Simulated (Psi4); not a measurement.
# CH2N2 (methanediimine) at PBE/6-31G(d) (spherical functions, sweep point 4)

What is the vertical ionisation energy of CH2N2 (methanediimine) at PBE/6-31G* (spherical functions, sweep point 4)? 

The results are computed with Psi4 1.11.

## 1. The structure to begin with

CH2N2 has 5 atoms, charge 0, and is taken as a singlet. SMILES: `N=C=N`. The shape is that of a PBE0-D4/def2-TZVP optimisation.

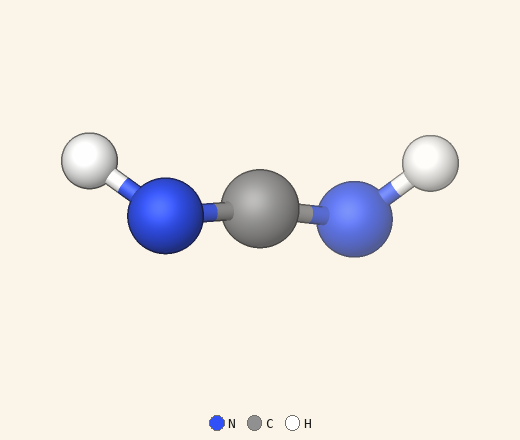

Viewed from a chosen angle; nitrogen blue, carbon grey, hydrogen white.

## 2. A single-point energy at PBE/6-31G(d) (spherical functions, sweep point 4)

calc.inp

```
memory 1600 mb

molecule geom {
  N     -2.31115395    -0.37246502    -0.06612152
  C     -0.01528788    -0.26384356    -0.14297668
  N      2.26260688    -0.46464586    -0.38733716
  H     -3.34092240     1.17644900    -0.49537281
  H      3.40477625    -0.07547566     1.09180817
  units au
  symmetry c1
}

set globals {
  basis 6-31G*
  puream true
  scf_type pk
  dft_radial_points 99
  dft_spherical_points 590
}

e_tot, wfn = energy("pbe", return_wfn=True)
```

The run is started by

```bash
$ psi4 calc.inp calc.out -n 1
```

calc.out, shortened:

```text
[...]
  Running in c1 symmetry.
[...]
  Nuclear repulsion =   60.379960346699470
[...]
  Multiplicity = 1
[...]
  Nalpha       = 11
  Nbeta        = 11
[...]
    Number of basis functions: 46
[...]
   @RKS iter   1:  -148.31243793755630   -2.21752e-02   1.73586e-02 DIIS/ADIIS
[...]
   @RKS iter   9:  -148.60322080429145   -4.04871e-08   1.70063e-07 DIIS
[...]
    Orbital Energies [Eh]
    ---------------------
    Doubly Occupied:
       1A    -14.003657     2A    -14.003600     3A     -9.981690
       4A     -0.874486     5A     -0.815038     6A     -0.536265
       7A     -0.492430     8A     -0.358189     9A     -0.350093
      10A     -0.239765    11A     -0.238563
[...]
  @RKS Final Energy:  -148.60322080429145
   => Energetics <=
    Nuclear Repulsion Energy =             60.3799603466994697
    One-Electron Energy =                -320.0239303475443648
    Two-Electron Energy =                 130.8349032665327059
    DFT Exchange-Correlation Energy =     -19.7941540699792675
    Empirical Dispersion Energy =           0.0000000000000000
    VV10 Nonlocal Energy =                  0.0000000000000000
    Total Energy =                       -148.6032208042914533
[...]
 Multipole Moments:
 ------------------------------------------------------------------------------------
     Multipole            Electronic (a.u.)      Nuclear  (a.u.)        Total (a.u.)
 ------------------------------------------------------------------------------------
 L = 1.  Multiply by 2.5417464519 to convert [e a0] to [Debye]
 Dipole X            :         -0.0081803            0.0505563            0.0423760
 Dipole Y            :         -0.1397261            0.8717852            0.7320590
 Dipole Z            :         -0.0757619            0.4722775            0.3965155
 Magnitude           :                                                    0.8336251
[...]
```

Run time: 8.7 s. Hardware: 1 thread of Intel Xeon at 2.70GHz, shared host; peak memory 0.58 GiB.

## 3. The doublet cation at the same level

calc.in

```
memory 1600 MB

molecule {
  1 2
  N     -2.31115395    -0.37246502    -0.06612152
  C     -0.01528788    -0.26384356    -0.14297668
  N      2.26260688    -0.46464586    -0.38733716
  H     -3.34092240     1.17644900    -0.49537281
  H      3.40477625    -0.07547566     1.09180817
  units bohr
  symmetry c1
}

set {
  basis 6-31G*
  reference uks
  puream true
  scf_type pk
  dft_radial_points 99
  dft_spherical_points 590
  maxiter 100
}

e_tot, wfn = energy("pbe", return_wfn=True)
print_variables()
```

The run is started by

```bash
$ psi4 -n 1 calc.in calc.out
```

calc.out, shortened:

```text
[...]
  Running in c1 symmetry.
[...]
  Nuclear repulsion =   60.379960346699470
[...]
  Multiplicity = 2
[...]
  Nalpha       = 11
  Nbeta        = 10
[...]
    Number of basis functions: 46
[...]
   @UKS iter   1:  -148.10310811648819    1.87155e-01   1.06805e-02 DIIS/ADIIS
[...]
   @UKS iter  22:  -148.21329543311106   -2.79826e-08   7.51099e-07 DIIS
[...]
   @S^2 Observed:                7.632534794E-01
[...]
    Orbital Energies [Eh]
    ---------------------
    Alpha Occupied:
       1A    -14.365669     2A    -14.365544     3A    -10.310794
       4A     -1.212365     5A     -1.157409     6A     -0.854399
       7A     -0.814500     8A     -0.695334     9A     -0.676435
      10A     -0.603846    11A     -0.562264
    Alpha Virtual:
      12A     -0.319438    13A     -0.303150    14A     -0.196896
      15A     -0.141970    16A     -0.052194    17A      0.170362
      18A      0.231212    19A      0.239949    20A      0.281579
      21A      0.293155    22A      0.327778    23A      0.420418
      24A      0.424182    25A      0.526552    26A      0.557220
[...]
  @UKS Final Energy:  -148.21329543311106
   => Energetics <=
    Nuclear Repulsion Energy =             60.3799603466994697
    One-Electron Energy =                -312.7801004434331844
    Two-Electron Energy =                 123.6187252354866075
    DFT Exchange-Correlation Energy =     -19.4318805718639567
    Empirical Dispersion Energy =           0.0000000000000000
    VV10 Nonlocal Energy =                  0.0000000000000000
    Total Energy =                       -148.2132954331110568
[...]
 Multipole Moments:
 ------------------------------------------------------------------------------------
     Multipole            Electronic (a.u.)      Nuclear  (a.u.)        Total (a.u.)
 ------------------------------------------------------------------------------------
 L = 1.  Multiply by 2.5417464519 to convert [e a0] to [Debye]
 Dipole X            :         -0.0084544            0.0505563            0.0421019
 Dipole Y            :         -0.0572275            0.8717852            0.8145576
 Dipole Z            :         -0.0251610            0.4722775            0.4471164
 Magnitude           :                                                    0.9301558
[...]
```

It took 20 s on 1 thread of Intel Xeon at 2.70GHz, shared host; peak memory 0.58 GiB.

## 4. Summary of results

At PBE/6-31G* (spherical functions, sweep point 4):

| quantity | value |
| --- | --- |
| singlet CH2N2: total energy | -148.60322 Eh |
| singlet CH2N2: dipole moment | 2.12 D |
| singlet CH2N2: HOMO energy | -6.49 eV |
| singlet CH2N2: LUMO energy | 0.09 eV |
| singlet CH2N2: HOMO–LUMO gap | 6.58 eV |
| doublet cation: total energy | -148.21330 Eh |
| doublet cation: HOMO energy (highest over α and β) | -14.91 eV |
| doublet cation: LUMO energy (lowest over α and β) | -14.65 eV |
| doublet cation: ⟨S²⟩ | 0.763 |
| vertical ionisation energy (to the doublet cation) | 10.610 eV |

In words: The vertical ionisation energy comes to 10.61 eV (245 kcal/mol). The negative HOMO energy of the first species, 6.49 eV, lies 4.12 eV below that difference.
